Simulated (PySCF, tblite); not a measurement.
# C₅H₁₂Si: bond homolysis, EPR parameters

Wanted: bond homolysis, EPR parameters for C₅H₁₂Si (`C[Si]1(C)CCC1`).

Computed with tblite 0.8.0 and PySCF 2.14.0 and routines of our own; the level stands in each step. Atoms count from 0.

### Step 1. The system as given

18 atoms, charge 0, multiplicity 1; geometry from: start built from the parent or by distance geometry.

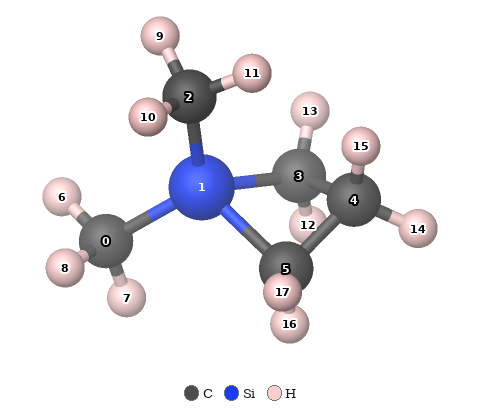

The starting geometry (carbon dark grey, silicon blue, hydrogen pink).

### Step 2. Geometry optimisation with GFN2-xTB

Job settings and geometry (Å):

```
{"job": {"kind": "relax", "xc": "GFN2-xTB", "basis": "xTB"}, "charge": 0, "multiplicity": 1}
C     -1.090200    -1.160800    -1.555400
Si    -0.459400    -0.151900    -0.177000
C     -1.544100     0.257400     1.240900
C      0.754400     1.199300    -0.566900
C      1.518100     0.756200     0.716100
C      1.268900    -0.665500     0.268900
H     -1.974600    -0.713100    -2.081500
H     -0.266400    -1.382300    -2.255400
H     -1.442400    -2.155100    -1.166200
H     -2.401100     0.957400     0.960400
H     -1.961100    -0.678800     1.677800
H     -1.019900     0.800900     2.048100
H      1.388300     1.046600    -1.410700
H      0.351300     2.198200    -0.522100
H      2.598800     1.020600     0.682000
H      1.049100     1.076200     1.675300
H      1.883800    -0.948300    -0.614300
H      1.328800    -1.444300     1.056500
```

On the command line:

```
> OMP_NUM_THREADS=1 python redox_run.py task.json out
```

One launch serves the whole session: the jobs run in the order shown.

Standard output:

```text
step      E/eV     max force
  0    -502.44547    3.426
  1    -502.88158    1.432
  2    -503.03477    1.094
  3    -503.16398    0.829
  4    -503.24829    0.471
  5    -503.29197    0.494
  6    -503.32616    0.483
  7    -503.36354    0.482
  8    -503.39793    0.426
  9    -503.42171    0.413
 10    -503.43734    0.393
 11    -503.45318    0.286
 12    -503.47158    0.423
 13    -503.48902    0.392
 14    -503.50321    0.324
 15    -503.51562    0.264
 16    -503.52989    0.358
 17    -503.54912    0.528
 18    -503.57190    0.487
 19    -503.59262    0.441
 20    -503.60637    0.260
 21    -503.61438    0.246
 22    -503.61975    0.236
 23    -503.62322    0.133
 24    -503.62513    0.094
 25    -503.62617    0.068
 26    -503.62693    0.065
 27    -503.62788    0.092
 28    -503.62944    0.164
 29    -503.63169    0.203
 30    -503.63422    0.180
 31    -503.63630    0.109
 32    -503.63807    0.115
 33    -503.64014    0.147
 34    -503.64359    0.232
 35    -503.64768    0.243
 36    -503.65190    0.157
 37    -503.65480    0.132
 38    -503.65680    0.107
 39    -503.65812    0.126
 40    -503.65903    0.091
 41    -503.65954    0.052
 42    -503.65980    0.045
 43    -503.66009    0.040
 44    -503.66031    0.045
 45    -503.66049    0.033
 46    -503.66062    0.022
 47    -503.66075    0.031
 48    -503.66089    0.033
 49    -503.66104    0.040
 50    -503.66120    0.035
 51    -503.66139    0.033
 52    -503.66162    0.039
 53    -503.66191    0.038
 54    -503.66220    0.048
 55    -503.66245    0.037
 56    -503.66269    0.038
 57    -503.66296    0.042
 58    -503.66326    0.047
 59    -503.66355    0.051
 60    -503.66379    0.035
 61    -503.66390    0.075
 62    -503.66412    0.049
 63    -503.66427    0.024
 64    -503.66438    0.012
 65    -503.66441    0.012
 66    -503.66444    0.011
 67    -503.66446    0.009
```

Relaxation path: (not every step is listed)

| step | energy from step 0 (eV) | largest force (eV/Å) |
| --- | --- | --- |
| 0 | 0.0000 | 3.4263 |
| 1 | -0.4361 | 1.4318 |
| 2 | -0.5893 | 1.0944 |
| 3 | -0.7185 | 0.8295 |
| 4 | -0.8028 | 0.4713 |
| 5 | -0.8465 | 0.4944 |
| 6 | -0.8807 | 0.4828 |
| 7 | -0.9181 | 0.4824 |
| 8 | -0.9525 | 0.4259 |
| 13 | -1.0435 | 0.3918 |
| 18 | -1.1264 | 0.4871 |
| 23 | -1.1778 | 0.1327 |
| 28 | -1.1840 | 0.1641 |
| 33 | -1.1947 | 0.1469 |
| 38 | -1.2113 | 0.1070 |
| 43 | -1.2146 | 0.0400 |
| 48 | -1.2154 | 0.0333 |
| 53 | -1.2164 | 0.0378 |
| 58 | -1.2178 | 0.0471 |
| 62 | -1.2187 | 0.0488 |
| 63 | -1.2188 | 0.0244 |
| 64 | -1.2189 | 0.0121 |
| 65 | -1.2189 | 0.0115 |
| 66 | -1.2190 | 0.0106 |
| 67 | -1.2190 | 0.0091 |

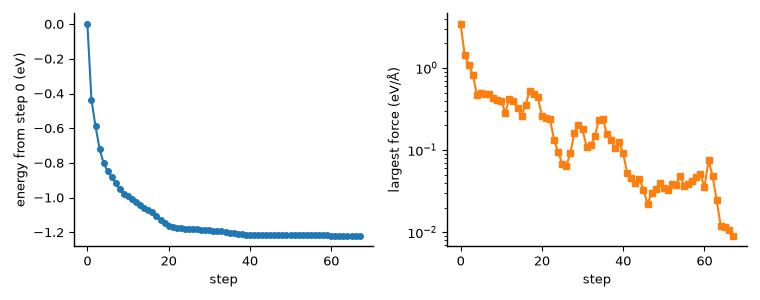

Energy and largest force along the relaxation.

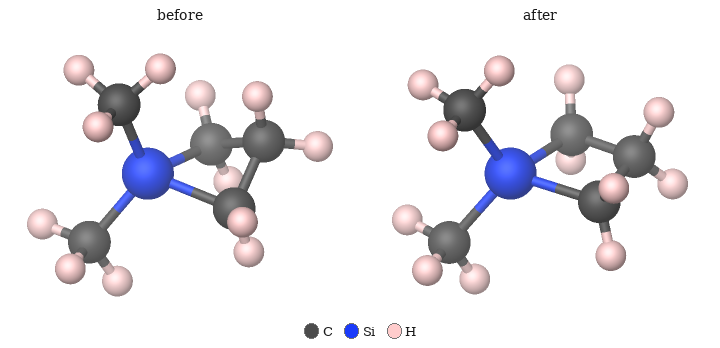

Before and after, at one scale.

Close pairs (by a distance rule), those that changed most:

| bond | before (Å) | after (Å) | change (Å) |
| --- | --- | --- | --- |
| C0–Si1 | 1.821 | 1.902 | +0.082 |
| Si1–C2 | 1.832 | 1.904 | +0.072 |
| Si1–C5 | 1.857 | 1.919 | +0.061 |
| Si1–C3 | 1.858 | 1.919 | +0.061 |
| C2–H9 | 1.142 | 1.085 | -0.056 |
| C0–H8 | 1.124 | 1.085 | -0.039 |
| C0–H6 | 1.122 | 1.085 | -0.037 |
| C4–C5 | 1.511 | 1.542 | +0.031 |

The final coordinates are the input of the step that follows.

### Step 3. Harmonic vibrations with GFN2-xTB

Job settings and geometry (Å):

```
{"job": {"kind": "ir", "xc": "GFN2-xTB", "basis": "xTB"}, "charge": 0, "multiplicity": 1}
C     -1.075212    -1.114470    -1.611080
Si    -0.415604    -0.166537    -0.099264
C     -1.791943     0.088212     1.190824
C      0.706694     1.351661    -0.440906
C      1.850882     0.723108     0.380358
C      1.283871    -0.690998     0.620577
H     -1.886722    -0.569128    -2.082520
H     -0.300966    -1.268143    -2.355586
H     -1.458064    -2.088234    -1.322763
H     -2.617125     0.659452     0.777277
H     -2.189068    -0.864685     1.526709
H     -1.422641     0.619518     2.061972
H      0.980611     1.485319    -1.485194
H      0.388305     2.320840    -0.065469
H      2.803341     0.716499    -0.147645
H      1.992422     1.252938     1.320918
H      1.814787    -1.446037     0.045303
H      1.318911    -0.996679     1.663177
```

Standard output:

```text
mode    cm-1     km/mol
  1      49.5      0.03
  2      99.3      0.00
  3     110.2      0.00
  4     141.4      0.02
  5     166.5      2.37
  6     177.2      4.94
  7     188.7      7.31
  8     469.2     12.95
  9     663.8      1.99
 10     666.8     11.76
 11     678.0     25.07
 12     711.6     14.99
 13     761.4     26.08
 14     783.4      0.02
 15     791.7      4.62
 16     816.8     69.86
 17     838.5    184.97
 18     871.1    194.97
 19     888.8    148.01
 20     990.8      7.79
 21    1006.5      0.01
 22    1055.0      1.85
 23    1173.0      0.60
 24    1189.4      6.79
 25    1211.5      8.14
 26    1224.0      0.08
 27    1288.5      3.96
 28    1365.7     16.29
 29    1369.5      7.35
 30    1474.9      0.16
 31    1477.6      2.36
 32    1479.9      0.35
 33    1481.9      0.10
 34    1485.5      0.10
 35    1486.2      0.29
 36    1502.9      0.01
 37    2981.7      7.77
 38    3002.3      0.87
 39    3002.6     47.27
 40    3012.4    132.25
 41    3015.4     60.29
 42    3020.5     26.49
 43    3042.9      7.13
 44    3043.3      0.25
 45    3046.0     14.08
 46    3046.7     69.49
 47    3050.1     55.06
 48    3051.4     33.54
ZPE 409.434  H(298)-E 435.677  G(298)-E 322.402 kJ/mol  S 379.92 J/(mol K)
```

Which atoms move in the most intense modes:

| cm⁻¹ | km/mol | atoms |
| --- | --- | --- |
| 817 | 69.9 | H7 26 %, C0 10 % |
| 838 | 185.0 | H8 16 %, H6 16 %, H9 16 %, H10 15 % |
| 871 | 195.0 | Si1 27 %, H11 14 % |
| 889 | 148.0 | Si1 18 %, H16 11 %, H12 11 % |
| 3012 | 132.2 | H12 32 %, H16 27 %, H15 14 % |
| 3015 | 60.3 | H13 37 %, H17 25 %, H16 23 % |
| 3047 | 69.5 | H8 54 %, H6 11 %, H10 10 % |
| 3050 | 55.1 | H11 27 %, H7 21 %, H8 16 % |

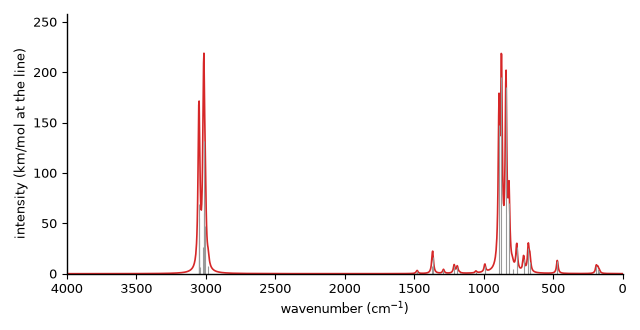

The infrared spectrum from these modes, unscaled. Lines are broadened to a width of 14 cm⁻¹ (Lorentzian).

### Step 4. Optimising the geometry at PBE0-D3(BJ)/def2-SVP

The job, as its differences from that of step 3:

```diff
@@ -1,2 +1,2 @@
-{"job": {"kind": "ir", "xc": "GFN2-xTB", "basis": "xTB"}, "charge": 0, "multiplicity": 1}
+{"job": {"xc": "PBE0", "basis": "def2-SVP", "d3": "d3bj", "grid": 1, "kind": "geom"}, "charge": 0, "multiplicity": 1}
 C     -1.075212    -1.114470    -1.611080
```

Standard output:

```text
step   0  E = -486.66918054  max force = 0.014454
step   1  E = -486.67331672  max force = 0.002227
step   2  E = -486.67361803  max force = 0.001580
step   3  E = -486.67401147  max force = 0.003704
step   4  E = -486.67421007  max force = 0.001166
step   5  E = -486.67427177  max force = 0.000477
step   6  E = -486.67427312  max force = 0.000151
optimisation converged
```

It took 1.7 min on 1 thread of Arm Neoverse N1, shared host; peak memory 0.61 GiB.

The steps of the relaxation:

| step | energy from step 0 (eV) | largest force component (eV/Å) |
| --- | --- | --- |
| 0 | 0.0000 | 0.7433 |
| 1 | -0.1126 | 0.1145 |
| 2 | -0.1208 | 0.0812 |
| 3 | -0.1315 | 0.1905 |
| 4 | -0.1369 | 0.0600 |
| 5 | -0.1385 | 0.0245 |
| 6 | -0.1386 | 0.0078 |

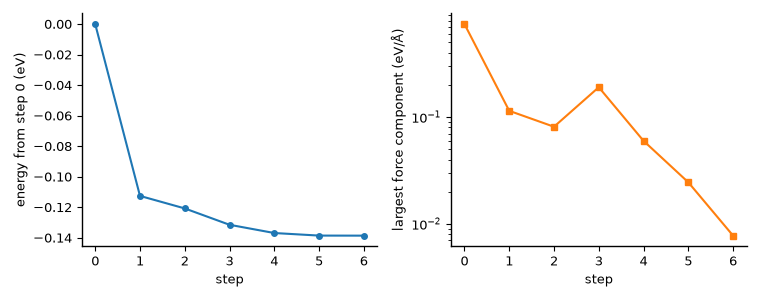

Energy and force, step by step.

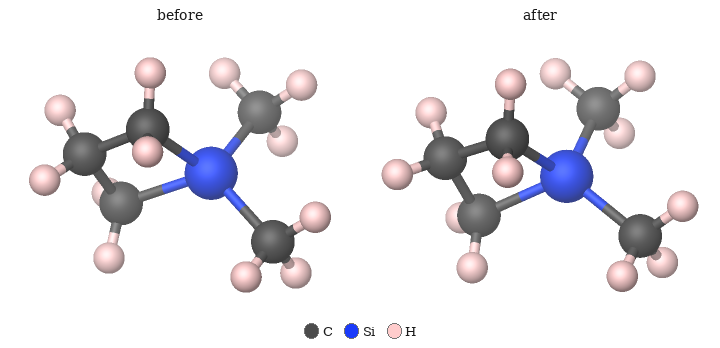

The geometry before (left) and after (right).

Close pairs (by a distance rule), those that changed most:

| bond | before (Å) | after (Å) | change (Å) |
| --- | --- | --- | --- |
| C0–Si1 | 1.902 | 1.878 | -0.024 |
| Si1–C2 | 1.904 | 1.880 | -0.024 |
| Si1–C5 | 1.919 | 1.899 | -0.019 |
| Si1–C3 | 1.919 | 1.900 | -0.019 |
| C0–H8 | 1.085 | 1.102 | +0.017 |
| C0–H6 | 1.085 | 1.102 | +0.017 |
| C2–H9 | 1.085 | 1.102 | +0.016 |
| C2–H10 | 1.086 | 1.102 | +0.016 |

The next job starts from the end point, and lists it.

| at the end point | value |
| --- | --- |
| point group (found at 0.08 Å tolerance) | Cs |
| rotational constants (GHz, main isotopes) | 3.746, 2.281, 1.987 |
| dipole moment (D) | 0.57 |

### Step 5. Single point (C₅H₁₂Si): M06-2X/def2-TZVP

Geometry: PBE0-D3(BJ)/def2-SVP.

Job settings and geometry (Å):

```
{"job": {"kind": "sp", "xc": "M06-2X", "basis": "def2-TZVP", "grid": 3}, "charge": 0, "multiplicity": 1}
C     -1.348212    -1.116392    -1.418785
Si    -0.394374    -0.170785    -0.105709
C     -1.506512     0.226090     1.356993
C      0.704914     1.287878    -0.629008
C      1.787347     0.699201     0.315858
C      1.328736    -0.781364     0.410000
H     -2.197299    -0.520719    -1.791187
H     -0.705424    -1.366656    -2.276528
H     -1.753269    -2.056121    -1.009898
H     -2.362195     0.847552     1.047779
H     -1.906129    -0.694051     1.812693
H     -0.952098     0.775484     2.133174
H      1.009087     1.195523    -1.684956
H      0.416037     2.333338    -0.447076
H      2.826677     0.840042    -0.026686
H      1.716330     1.175746     1.307580
H      1.789251    -1.390034    -0.385859
H      1.505352    -1.285800     1.371210
```

Standard output:

```text
coarse grid: 61976 points
cycle   1  E = -487.1669668750  dE =  6.119e-01  |g| = 4.320e-01  |ddm| = 2.876e+00
cycle   2  E = -487.1832832974  dE = -1.632e-02  |g| = 3.577e-01  |ddm| = 7.427e-01
cycle   3  E = -487.2151239536  dE = -3.184e-02  |g| = 4.197e-02  |ddm| = 3.439e-01
cycle   4  E = -487.2155031488  dE = -3.792e-04  |g| = 2.137e-02  |ddm| = 5.611e-02
cycle   5  E = -487.2156121645  dE = -1.090e-04  |g| = 3.137e-03  |ddm| = 1.912e-02
cycle   6  E = -487.2156147071  dE = -2.543e-06  |g| = 8.696e-04  |ddm| = 3.393e-03
final grid: 207472 points
cycle   7  E = -487.2165152969  dE = -1.025e-05  |g| = 1.948e-03  |ddm| = 2.322e-02
cycle   8  E = -487.2165154880  dE = -1.911e-07  |g| = 1.777e-03  |ddm| = 3.350e-03
cycle   9  E = -487.2165162603  dE = -7.723e-07  |g| = 2.068e-04  |ddm| = 1.533e-03
cycle  10  E = -487.2165162703  dE = -1.001e-08  |g| = 8.238e-05  |ddm| = 2.522e-04
cycle  11  E = -487.2165162722  dE = -1.860e-09  |g| = 2.654e-05  |ddm| = 1.100e-04
converged SCF energy = -487.2165162722
```

It took 71 s on 1 thread of Arm Neoverse N1, shared host; peak memory 1.1 GiB.

### Step 6. Optimising the geometry with GFN2-xTB

This step treats C₅H₁₁Si radical, labelled `[CH2][Si]1(C)CCC1` (the label fixes atoms and charge, not where charge and spin sit).

Job settings and geometry (Å):

```
{"job": {"kind": "relax", "xc": "GFN2-xTB", "basis": "xTB"}, "charge": 0, "multiplicity": 2}
C     -1.332000    -1.122500    -1.424100
Si    -0.405100    -0.162100    -0.128700
C     -1.489100     0.218500     1.360200
C      0.702400     1.302500    -0.649600
C      1.784100     0.695400     0.327200
C      1.317700    -0.783100     0.401200
H     -0.705000    -1.360800    -2.287500
H     -1.741800    -2.047100    -1.004900
H     -2.353200     0.840700     1.046600
H     -1.915500    -0.696700     1.818000
H     -0.959000     0.771500     2.126300
H      1.000600     1.188800    -1.685100
H      0.404900     2.335700    -0.430500
H      2.834100     0.838100    -0.035600
H      1.708900     1.192700     1.308100
H      1.782900    -1.388100    -0.364900
H      1.506600    -1.279600     1.374200
```

Standard output:

```text
step      E/eV     max force
  0    -487.10283    1.575
  1    -487.23176    1.171
  2    -487.31305    0.680
  3    -487.35213    0.501
  4    -487.39818    0.511
  5    -487.42545    0.470
  6    -487.44715    0.361
  7    -487.45856    0.255
  8    -487.46492    0.254
  9    -487.46895    0.150
 10    -487.47173    0.121
 11    -487.47430    0.101
 12    -487.47706    0.154
 13    -487.48004    0.148
 14    -487.48305    0.176
 15    -487.48576    0.141
 16    -487.48808    0.140
 17    -487.49045    0.133
 18    -487.49346    0.177
 19    -487.49751    0.253
 20    -487.50232    0.242
 21    -487.50680    0.187
 22    -487.51034    0.136
 23    -487.51321    0.130
 24    -487.51588    0.140
 25    -487.51853    0.151
 26    -487.52117    0.144
 27    -487.52336    0.109
 28    -487.52449    0.151
 29    -487.52469    0.144
 30    -487.52576    0.058
 31    -487.52620    0.056
 32    -487.52717    0.066
 33    -487.52786    0.076
 34    -487.52880    0.062
 35    -487.52963    0.078
 36    -487.53076    0.103
 37    -487.53221    0.113
 38    -487.53368    0.105
 39    -487.53481    0.085
 40    -487.53582    0.089
 41    -487.53709    0.096
 42    -487.53879    0.134
 43    -487.54045    0.138
 44    -487.54152    0.083
 45    -487.54206    0.065
 46    -487.54226    0.093
 47    -487.54258    0.048
 48    -487.54275    0.027
 49    -487.54288    0.029
 50    -487.54295    0.031
 51    -487.54305    0.028
 52    -487.54315    0.025
 53    -487.54325    0.020
 54    -487.54332    0.020
 55    -487.54339    0.018
 56    -487.54347    0.023
 57    -487.54358    0.032
 58    -487.54373    0.038
 59    -487.54394    0.036
 60    -487.54422    0.048
 61    -487.54457    0.054
 62    -487.54496    0.051
 63    -487.54529    0.049
 64    -487.54549    0.031
 65    -487.54560    0.027
 66    -487.54568    0.026
 67    -487.54577    0.027
 68    -487.54584    0.020
 69    -487.54589    0.016
 70    -487.54593    0.020
 71    -487.54598    0.028
 72    -487.54605    0.030
 73    -487.54611    0.025
 74    -487.54616    0.022
 75    -487.54621    0.025
 76    -487.54629    0.030
 77    -487.54639    0.029
 78    -487.54649    0.024
 79    -487.54658    0.023
 80    -487.54666    0.028
 81    -487.54676    0.034
 82    -487.54689    0.031
 83    -487.54699    0.026
 84    -487.54706    0.023
 85    -487.54711    0.019
 86    -487.54717    0.019
 87    -487.54724    0.016
 88    -487.54729    0.017
 89    -487.54731    0.011
 90    -487.54733    0.011
 91    -487.54734    0.009
```

Along the way: (not every step is listed)

| step | energy from step 0 (eV) | largest force (eV/Å) |
| --- | --- | --- |
| 0 | 0.0000 | 1.5747 |
| 1 | -0.1289 | 1.1713 |
| 2 | -0.2102 | 0.6799 |
| 3 | -0.2493 | 0.5011 |
| 4 | -0.2954 | 0.5111 |
| 5 | -0.3226 | 0.4698 |
| 6 | -0.3443 | 0.3611 |
| 7 | -0.3557 | 0.2548 |
| 8 | -0.3621 | 0.2541 |
| 15 | -0.3829 | 0.1411 |
| 22 | -0.4075 | 0.1360 |
| 29 | -0.4219 | 0.1445 |
| 36 | -0.4279 | 0.1028 |
| 43 | -0.4376 | 0.1384 |
| 50 | -0.4401 | 0.0309 |
| 57 | -0.4408 | 0.0320 |
| 64 | -0.4427 | 0.0315 |
| 71 | -0.4432 | 0.0276 |
| 78 | -0.4437 | 0.0244 |
| 85 | -0.4443 | 0.0188 |
| 86 | -0.4443 | 0.0191 |
| 87 | -0.4444 | 0.0159 |
| 88 | -0.4445 | 0.0171 |
| 89 | -0.4445 | 0.0112 |
| 90 | -0.4445 | 0.0112 |
| 91 | -0.4445 | 0.0086 |

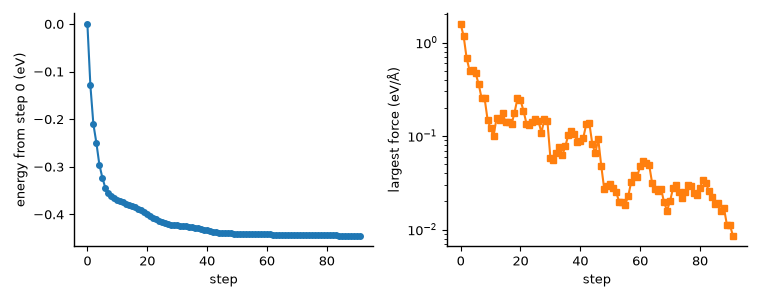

Energy and largest force along the relaxation.

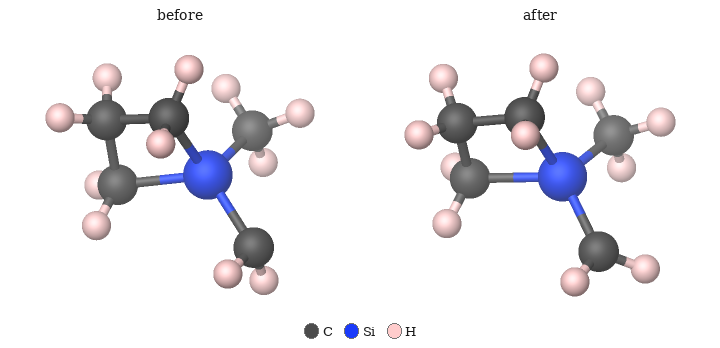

Before and after, at one scale.

Close pairs (by a distance rule), those that changed most:

| bond | before (Å) | after (Å) | change (Å) |
| --- | --- | --- | --- |
| C3–C4 | 1.579 | 1.536 | -0.043 |
| C0–Si1 | 1.860 | 1.827 | -0.033 |
| C4–H13 | 1.120 | 1.089 | -0.031 |
| Si1–C5 | 1.906 | 1.934 | +0.028 |
| Si1–C3 | 1.909 | 1.936 | +0.028 |
| C2–H8 | 1.110 | 1.085 | -0.025 |
| C2–H9 | 1.109 | 1.085 | -0.024 |
| C5–H16 | 1.109 | 1.087 | -0.022 |

The end geometry stands in the next job.

### Step 7. Infrared spectrum with GFN2-xTB

Job settings and geometry (Å):

```
{"job": {"kind": "ir", "xc": "GFN2-xTB", "basis": "xTB"}, "charge": 0, "multiplicity": 2}
C     -1.120776    -1.241778    -1.384640
Si    -0.398128    -0.235896    -0.041325
C     -1.615070     0.124424     1.373761
C      0.692222     1.282390    -0.546463
C      1.925389     0.702833     0.163159
C      1.394304    -0.693184     0.524143
H     -0.552661    -1.567092    -2.237948
H     -2.148119    -1.557713    -1.379065
H     -2.475778     0.675786     1.009529
H     -1.978809    -0.798660     1.812819
H     -1.154390     0.709972     2.163573
H      0.836635     1.377622    -1.618688
H      0.379654     2.249704    -0.162500
H      2.808901     0.671979    -0.473556
H      2.174967     1.276009     1.055184
H      1.848108    -1.475773    -0.077179
H      1.525073    -0.956910     1.570159
```

Standard output:

```text
mode    cm-1     km/mol
  1      43.1      0.01
  2      93.4      0.01
  3     128.1      0.28
  4     165.5      1.38
  5     167.7      0.17
  6     179.5      5.68
  7     208.3      9.97
  8     459.9      1.39
  9     503.6     63.14
 10     642.5     54.62
 11     661.3      0.13
 12     668.0      0.78
 13     701.5      6.81
 14     738.8     47.43
 15     786.0     35.33
 16     816.8     76.61
 17     821.4     78.25
 18     866.3     33.27
 19     905.2     95.38
 20     999.6      0.49
 21    1003.2      0.50
 22    1062.7      2.66
 23    1149.5     14.44
 24    1177.0     31.29
 25    1195.5      6.05
 26    1219.8      0.48
 27    1287.6      0.54
 28    1369.9     10.40
 29    1391.0      1.01
 30    1461.7     16.13
 31    1466.0      0.24
 32    1484.0      0.36
 33    1490.3      0.50
 34    1501.0      1.92
 35    2981.2     14.94
 36    3000.5     47.01
 37    3010.6     19.02
 38    3018.3     86.13
 39    3023.2     36.36
 40    3027.1     53.71
 41    3041.4     18.73
 42    3049.8     36.64
 43    3051.9     19.38
 44    3097.6     11.87
 45    3140.2     29.95
ZPE 372.382  H(298)-E 398.843  G(298)-E 283.961 kJ/mol  S 385.32 J/(mol K)
```

Which atoms move in the most intense modes:

| cm⁻¹ | km/mol | atoms |
| --- | --- | --- |
| 504 | 63.1 | H6 40 %, H7 28 %, C0 23 % |
| 642 | 54.6 | C3 25 %, C5 25 %, Si1 24 % |
| 739 | 47.4 | C5 16 %, C3 16 %, C0 14 %, H16 14 % |
| 817 | 76.6 | H9 36 %, H8 35 %, C2 16 % |
| 821 | 78.2 | H10 15 %, C2 15 %, Si1 14 %, H8 12 % |
| 905 | 95.4 | Si1 34 %, C0 23 % |
| 3018 | 86.1 | H12 37 %, H16 36 %, H14 17 % |
| 3027 | 53.7 | H11 61 %, H15 24 % |

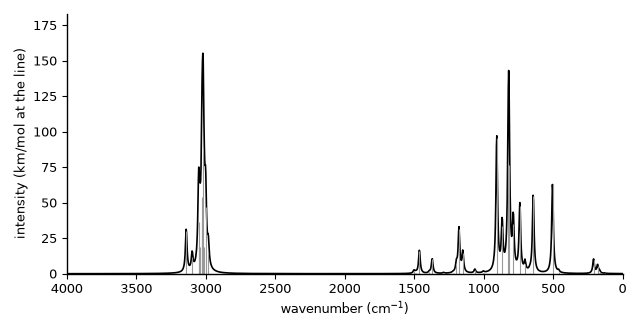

The infrared spectrum from these modes, unscaled. Lines are broadened to a width of 14 cm⁻¹ (Lorentzian).

(Continued in part 2 of 4.)
